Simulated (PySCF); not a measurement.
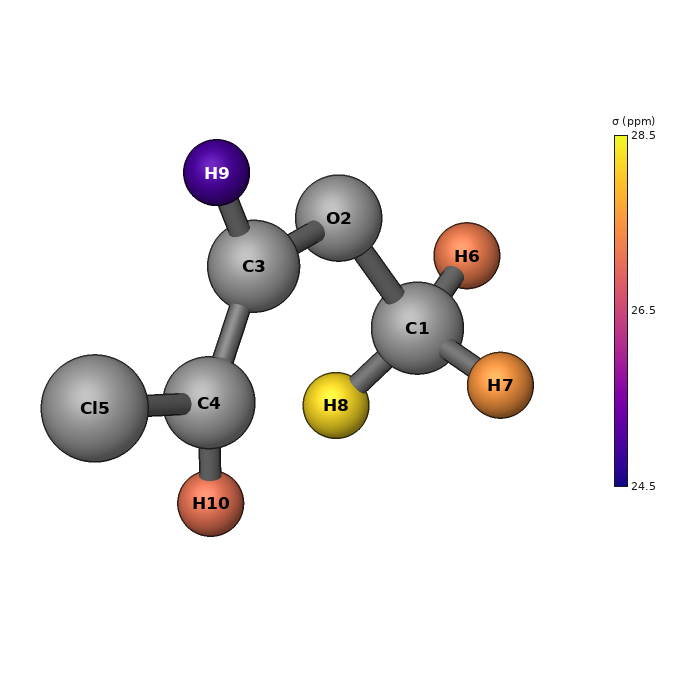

Atoms are coloured by their isotropic NMR shieldings (H only, the others grey). Geometry: a frame of a GFN2-xTB molecular-dynamics simulation, not a minimum. Properties computed with GIAO PBE0/pcSseg-1 NMR shielding, non-relativistic, gas phase (PySCF 2.14.0).

Give the isotropic NMR shieldings of the H atoms atom by atom.

| atom | σ (ppm) |
| --- | --- |
| H6 | 27.22 |
| H7 | 27.51 |
| H8 | 28.22 |
| H9 | 24.99 |
| H10 | 27.11 |

Run time: the PBE0/pcSseg-1 NMR shielding run behind this (10 atoms in its input) took 20 s (wall time) on one thread (processor not recorded).
